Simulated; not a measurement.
A free No atom in the configuration [Rn] 5f14 7s2. Level of theory: Dirac Kohn-Sham, LDA (Slater exchange, Perdew-Wang correlation), spin-unpolarised, spherical densities, finite nucleus. Computed with the in-house radial solver.

```
Z 102
configuration [Rn] 5f14 7s2
relativity Dirac
functional lda,pw
spin unpolarised
j_filling energy
nucleus finite rms 5.8989 fm
c 137.035999084
```

Wanted: the electron density ρ(r) on a logarithmic scale.

The density falls from 5.6×10⁶ electrons/bohr³ at the inner end (r = 0.00049 bohr) to 0.001 at r = 4.93 bohr, a common measure of the size of an atom or ion. The highest occupied orbital, 7s (⟨r⟩ = 3.72 bohr, −4.35 eV), is also the most diffuse and sets the fall-off far out: over the last part drawn ln ρ falls by 1.3 per bohr, against 2√(−2ε) = 1.1 for the pure exponential. The steps in the slope mark the shells; the radial density has its minima at 0.015, 0.063, 0.18 and 0.52 bohr.

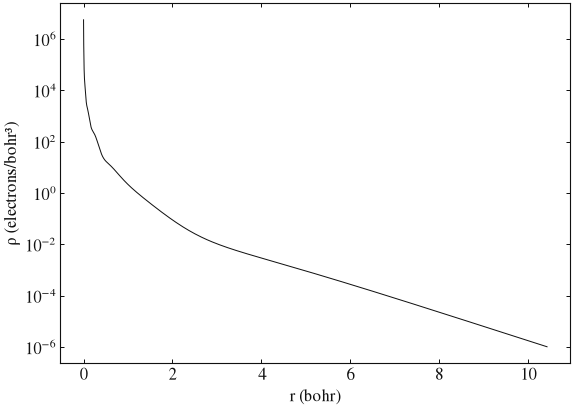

The run behind this took 4.2 s of wall time on one thread (processor not recorded).
